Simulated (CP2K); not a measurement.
# Core excitations of hypochlorous acid at the O K edge

Hypochlorous acid (HClO) as a free molecule: its O 1s excitations, computed by linear-response time-dependent DFT in CP2K (PBE with 45 % exact exchange, aug-pc-2 basis) at a relaxed geometry; the core level is corrected by the GW2X method. Each line is drawn as a Gaussian of 0.5 eV full width. The dashed line marks the ionisation threshold.

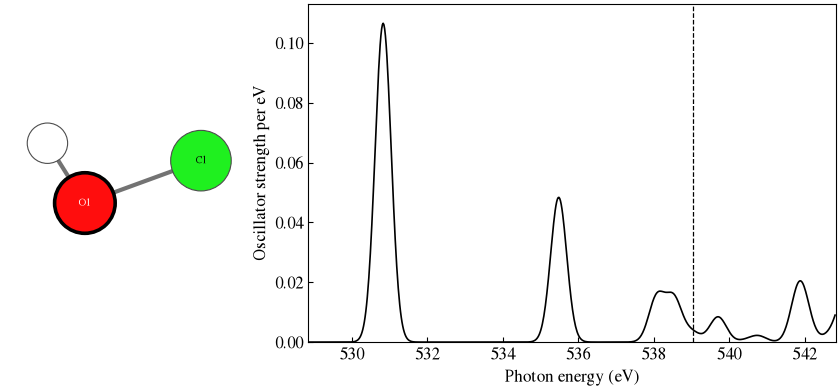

The first maximum lies at 530.8 eV, 8.2 eV below the threshold at 539.0 eV. Measured lines are widened by vibrations, which aren't included, and lines and thresholds may lie up to about 3 eV away. Above the threshold the continuum is cut into single lines by the finite basis, so their positions mean little.

Run time: 14 s on 2 threads of Arm Neoverse V2, shared host (CP2K, core-level spectrum, PBEh(45%), all-electron, ClHO, 3 atoms, basis aug-pc-2).
